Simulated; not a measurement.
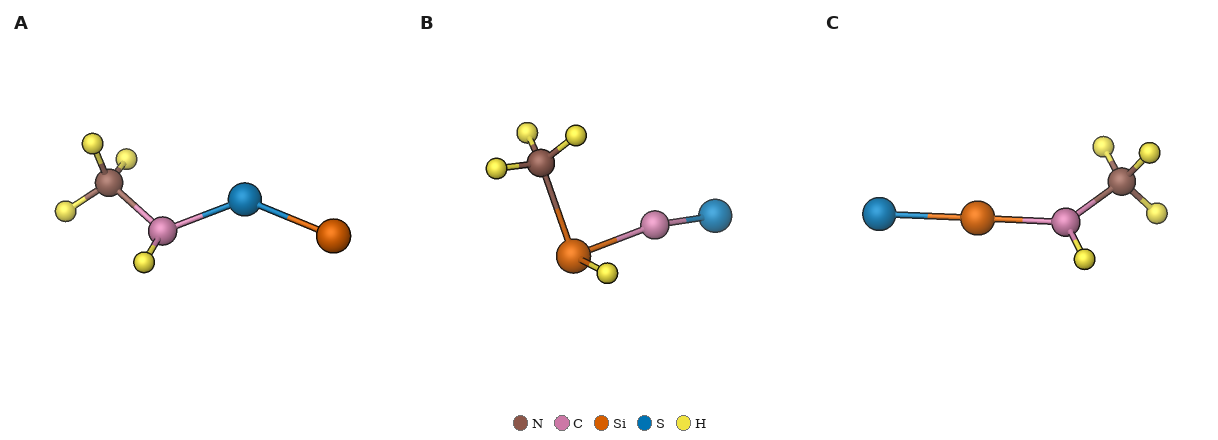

3 stationary structures of one formula. State: charge +1, singlet. Geometries: PBE0-D4/def2-TZVP. Electronic energies: RHF-CCSD(T) (frozen core)/def2-TZVPP, without zero-point energy. No frequency run is at hand to confirm each as a minimum. Each is one conformer, not always the lowest.

Rank them by energy, lowest first.

Answer. B is lowest (C1); C lies 10.4 kcal/mol above it (Cs), A lies 38.7 kcal/mol above it (C1).

Time and hardware: 3 timed runs behind this (CCSD(T)/def2-TZVPP; inputs of 8 atoms) took 38 to 47 s of wall time each, on 2 threads of Intel Xeon at 2.6 GHz. The hosts were shared with other jobs. The program was a development build.
